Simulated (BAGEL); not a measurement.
# BPH3Cl (SMILES PBCl): levels of theory compared

We compute a comparison of 6 runs (HF/STO-3G, HF/3-21G, HF/def2-SVP, HF/def2-TZVPP, B3LYP/6-31G*, PBE0/def2-SVP) of BPH3Cl. 

Program for the calculation: BAGEL 1.2.2.

2 further runs of the same task are left out: 2 set aside as unsound or not needed.

## (1) The system as given

BPH3Cl has 6 atoms, charge 0, and is taken as a singlet. As SMILES, `PBCl`. The shape is that of a GFN2-xTB optimisation. This is one conformer, not always the lowest.

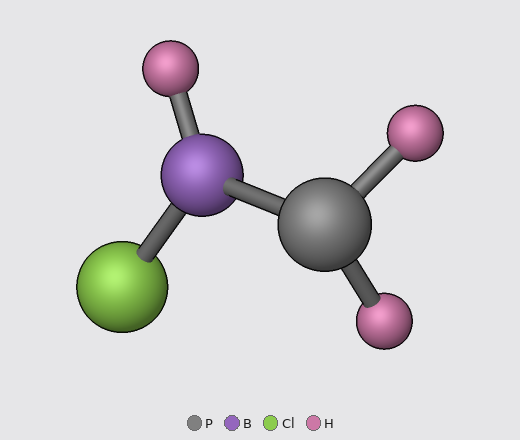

Viewed from a chosen angle; phosphorus grey, boron purple, chlorine green, hydrogen pink.

## (2) The energy at HF/STO-3G (run 1)

Contents of calc.json:

```json
{ "bagel" : [

{
  "title" : "molecule",
  "basis" : "sto-3g",
  "df_basis" : "qzvpp-jkfit",
  "angstrom" : "false",
  "geometry" : [
    { "atom" : "P", "xyz" : [ -0.71403302,  0.97668605, -1.79238633 ] },
    { "atom" : "B", "xyz" : [  1.25746156, -0.52897214,  0.76182419 ] },
    { "atom" : "Cl", "xyz" : [  1.26573856, -3.71293389,  1.11408804 ] },
    { "atom" : "H", "xyz" : [ -2.89288724, -0.44081641, -1.58920298 ] },
    { "atom" : "H", "xyz" : [ -1.59946419,  3.02970341, -0.45194690 ] },
    { "atom" : "H", "xyz" : [  2.68318433,  0.67631408,  1.95762398 ] }
  ]
},
{ "title" : "hf", "df" : "false" },
{ "title" : "print", "file" : "orbitals.molden", "orbitals" : "true" }

]}
```

On the command line:

```sh
BAGEL_NUM_THREADS=1 BAGEL calc.json > calc.out
```

Output:

```text
* using 1 threads per process

  ===============================================================
  ===============================================================

  *** Geometry ***

  { "atom" : "P", "xyz" : [     -0.714033,      0.976686,     -1.792386 ] },
  { "atom" : "B", "xyz" : [      1.257462,     -0.528972,      0.761824 ] },
  { "atom" : "Cl", "xyz" : [      1.265739,     -3.712934,      1.114088 ] },
  { "atom" : "H", "xyz" : [     -2.892887,     -0.440816,     -1.589203 ] },
  { "atom" : "H", "xyz" : [     -1.599464,      3.029703,     -0.451947 ] },
  { "atom" : "H", "xyz" : [      2.683184,      0.676314,      1.957624 ] },

  Number of auxiliary basis functions:      385

  Since a DF basis is specified, we compute 2- and 3-index integrals:
    o Being stored without compression. Storage requirement is 0.002 GB

  Number of basis functions:       26
  Number of electrons      :       40

    * METHOD: MOLECULE                             0.10

  *** RHF ***

  === Nuclear Repulsion ===
   119.2759256626

      * DIIS with orbital gradients will be used.

  === RHF iteration (sto-3g) ===
      0       -817.53629136          0.01914225           0.03
      1       -817.63458404          0.00391496           0.03
      2       -817.64201542          0.00082621           0.03
      3       -817.64239807          0.00020254           0.03
      4       -817.64242167          0.00006702           0.03
      5       -817.64242453          0.00001583           0.03
      6       -817.64242467          0.00000453           0.03
      7       -817.64242468          0.00000161           0.03
      8       -817.64242469          0.00000031           0.03
      9       -817.64242469          0.00000005           0.03
     10       -817.64242469          0.00000001           0.03
     11       -817.64242469          0.00000000           0.02
    * SCF iteration converged.

    * Permanent dipole moment:
           (    0.259685,    -0.603117,    -0.036028) a.u.

    * METHOD: HF                                   0.42

    * METHOD: PRINT                                0.00

  ===============================================================
```

It took 0.64 s on 1 thread of Arm Neoverse V1, shared host; peak memory 0.081 GiB.

## (3) A single-point energy at HF/3-21G (run 2)

Contents of job.json:

```json
{ "bagel" : [

{
  "title" : "molecule",
  "basis" : "3-21g",
  "df_basis" : "qzvpp-jkfit",
  "angstrom" : true,
  "geometry" : [
    { "atom" : "P", "xyz" : [      -0.377850,       0.516840,      -0.948490 ] },
    { "atom" : "B", "xyz" : [       0.665420,      -0.279920,       0.403140 ] },
    { "atom" : "Cl", "xyz" : [       0.669800,      -1.964800,       0.589550 ] },
    { "atom" : "H", "xyz" : [      -1.530850,      -0.233270,      -0.840970 ] },
    { "atom" : "H", "xyz" : [      -0.846400,       1.603250,      -0.239160 ] },
    { "atom" : "H", "xyz" : [       1.419880,       0.357890,       1.035930 ] }
  ]
},

{ "title" : "hf", "df" : false },

{ "title" : "print", "file" : "orbitals.molden", "orbitals" : true }

]}
```

On the command line:

```sh
BAGEL_NUM_THREADS=1 BAGEL job.json > job.out
```

Output:

```text
* using 1 threads per process

  ===============================================================
  ===============================================================

  *** Geometry ***

  { "atom" : "P", "xyz" : [     -0.714033,      0.976686,     -1.792386 ] },
  { "atom" : "B", "xyz" : [      1.257462,     -0.528972,      0.761824 ] },
  { "atom" : "Cl", "xyz" : [      1.265739,     -3.712934,      1.114088 ] },
  { "atom" : "H", "xyz" : [     -2.892887,     -0.440816,     -1.589203 ] },
  { "atom" : "H", "xyz" : [     -1.599464,      3.029703,     -0.451947 ] },
  { "atom" : "H", "xyz" : [      2.683184,      0.676314,      1.957624 ] },

  Number of auxiliary basis functions:      385

  Since a DF basis is specified, we compute 2- and 3-index integrals:
    o Being stored without compression. Storage requirement is 0.005 GB

  Number of basis functions:       41
  Number of electrons      :       40

    * METHOD: MOLECULE                             0.10

  *** RHF ***

  === Nuclear Repulsion ===
   119.2759256126

      * DIIS with orbital gradients will be used.

  === RHF iteration (3-21g) ===
      0       -818.80859509          0.03092865           0.04
      1       -822.42534865          0.02035608           0.04
      2       -822.56783183          0.00539759           0.03
      3       -822.57981989          0.00081384           0.03
      4       -822.58021186          0.00023031           0.03
      5       -822.58024076          0.00006873           0.03
      6       -822.58024353          0.00001763           0.03
      7       -822.58024375          0.00000404           0.03
      8       -822.58024376          0.00000118           0.03
      9       -822.58024376          0.00000035           0.03
     10       -822.58024376          0.00000010           0.03
     11       -822.58024376          0.00000004           0.03
     12       -822.58024376          0.00000001           0.03
     13       -822.58024376          0.00000000           0.03
    * SCF iteration converged.

    * Permanent dipole moment:
           (    0.280045,    -0.514239,    -0.288968) a.u.

    * METHOD: HF                                   0.54

    * METHOD: PRINT                                0.01

  ===============================================================
```

Run time: 0.76 s. Hardware: 1 thread of Arm Neoverse V1, shared host; peak memory 0.081 GiB.

Runs 3 to 5 aren't shown in full; the table further down has their settings and results.

## (4) Energy and gradient at PBE0/def2-SVP (density fitting with qzvpp-jkfit) (run 6)

Contents of dft.json:

```json
{ "bagel" : [

{
  "title" : "molecule",
  "basis" : "svp",
  "df_basis" : "qzvpp-jkfit",
  "geometry" : [
    { "atom" : "P", "xyz" : [ -0.71403302,  0.97668605, -1.79238633 ] },
    { "atom" : "B", "xyz" : [  1.25746156, -0.52897214,  0.76182419 ] },
    { "atom" : "Cl", "xyz" : [  1.26573856, -3.71293389,  1.11408804 ] },
    { "atom" : "H", "xyz" : [ -2.89288724, -0.44081641, -1.58920298 ] },
    { "atom" : "H", "xyz" : [ -1.59946419,  3.02970341, -0.45194690 ] },
    { "atom" : "H", "xyz" : [  2.68318433,  0.67631408,  1.95762398 ] }
  ]
},
{
  "title" : "force",
  "method" : [
    { "title" : "ks", "xc_func" : "pbe0" }
  ]
}

]}
```

On the command line:

```sh
BAGEL_NUM_THREADS=1 BAGEL dft.json > dft.out
```

Output:

```text
* using 1 threads per process

  ===============================================================
  ===============================================================

  *** Geometry ***

  { "atom" : "P", "xyz" : [     -0.714033,      0.976686,     -1.792386 ] },
  { "atom" : "B", "xyz" : [      1.257462,     -0.528972,      0.761824 ] },
  { "atom" : "Cl", "xyz" : [      1.265739,     -3.712934,      1.114088 ] },
  { "atom" : "H", "xyz" : [     -2.892887,     -0.440816,     -1.589203 ] },
  { "atom" : "H", "xyz" : [     -1.599464,      3.029703,     -0.451947 ] },
  { "atom" : "H", "xyz" : [      2.683184,      0.676314,      1.957624 ] },

  Number of auxiliary basis functions:      385

  Since a DF basis is specified, we compute 2- and 3-index integrals:
    o Being stored without compression. Storage requirement is 0.013 GB

  Number of basis functions:       65
  Number of electrons      :       40

    * METHOD: MOLECULE                             0.13

  The gradients will be computed analytically.

  *** Kohn-Sham DFT ***

    * Removing 9835 points whose weight is below 1.00e-10
    * Grid points: 79601

  === Nuclear Repulsion ===
   119.2759256626

       - DIIS with orbital gradients will be used.

  === KS iteration (pbe0 / svp) ===
      0       -809.77678576          0.12045780           0.20
      1       -809.52352662          0.12381683           0.18
      2       -783.05782603          0.12963324           0.18
      3       -809.45688433          0.18231661           0.18
      4       -823.47407181          0.08417690           0.18
      5       -827.28423683          0.02634712           0.18
      6       -827.28008369          0.02917899           0.19
      7       -827.40072562          0.02217510           0.18
      8       -827.60264325          0.00808643           0.18
      9       -827.63591439          0.00228767           0.18
     10       -827.63842157          0.00031809           0.18
     11       -827.63845595          0.00007249           0.18
     12       -827.63845798          0.00001228           0.18
     13       -827.63845807          0.00000307           0.18
     14       -827.63845807          0.00000182           0.18
     15       -827.63845807          0.00000041           0.18
     16       -827.63845807          0.00000015           0.18
     17       -827.63845807          0.00000004           0.18
     18       -827.63845807          0.00000001           0.18
     19       -827.63845807          0.00000000           0.19
    * SCF iteration converged.

    * Permanent dipole moment:
           (    0.251037,    -0.142290,    -0.180240) a.u.

  * Nuclear energy gradient

    o Atom   0
        x         -0.0170897342
        y          0.0005991264
        z          0.0114758205
    o Atom   1
        x          0.0085516196
        y         -0.0155625394
        z          0.0112441973
    o Atom   2
        x         -0.0013424797
        y          0.0295130594
        z         -0.0048670809
    o Atom   3
        x          0.0154873754
        y          0.0128113627
        z          0.0003426597
    o Atom   4
        x          0.0044896994
        y         -0.0179345235
        z         -0.0091731271
    o Atom   5
        x         -0.0101007542
        y         -0.0094096051
        z         -0.0090333494
  * Gradient computed with                              2.11

    * METHOD: FORCE                                6.06

  ===============================================================
```

It took 6.6 s on 1 thread of Arm Neoverse V1, shared host; peak memory 0.64 GiB.

## (5) Overview of the runs

| run | level | integral approximation | task | energy (Eh) | dipole moment (D) | HOMO energy (eV) | LUMO energy (eV) | wall time |
| --- | --- | --- | --- | --- | --- | --- | --- | --- |
| 1 | HF/STO-3G | none | energy | -817.642425 | 1.67 | -7.92 | 5.94 | 0.64 s |
| 2 | HF/3-21G | none | energy | -822.580244 | 1.66 | -10.28 | 1.84 | 0.76 s |
| 3 | HF/def2-SVP | none | energy | -826.423820 | 0.95 | -10.04 | 2.14 | 3.3 s |
| 4 | HF/def2-TZVPP (density fitting with tzvpp-jkfit) | tzvpp-jkfit | gradient | -826.727616 | 0.94 | – | – | 4.2 s |
| 5 | B3LYP/6-31G* (density fitting with qzvpp-jkfit, spherical functions) | qzvpp-jkfit | energy | -828.221781 | 1.01 | -7.22 | -1.61 | 3.6 s |
| 6 | PBE0/def2-SVP (density fitting with qzvpp-jkfit) | qzvpp-jkfit | gradient | -827.638458 | 0.86 | – | – | 6.6 s |

## (6) Summary of results

```
                       quantity          value
            run 6: total energy  -827.63846 Eh
           run 6: dipole moment         0.86 D
run 6: largest force on an atom     1.540 eV/Å
```

The dipole moment (its size) runs from 0.86 D (PBE0/def2-SVP) to 1.67 D (HF/STO-3G). The two ends differ in method and basis. Over runs 1, 2, 3, 5 the HOMO–LUMO gap runs from 5.60 eV (B3LYP/6-31G*) to 13.86 eV (HF/STO-3G). Totals of different functionals can't be ranked against each other. In run 1 the basis is minimal, so the values are rough. All runs together took 19 s, the longest 6.6 s.
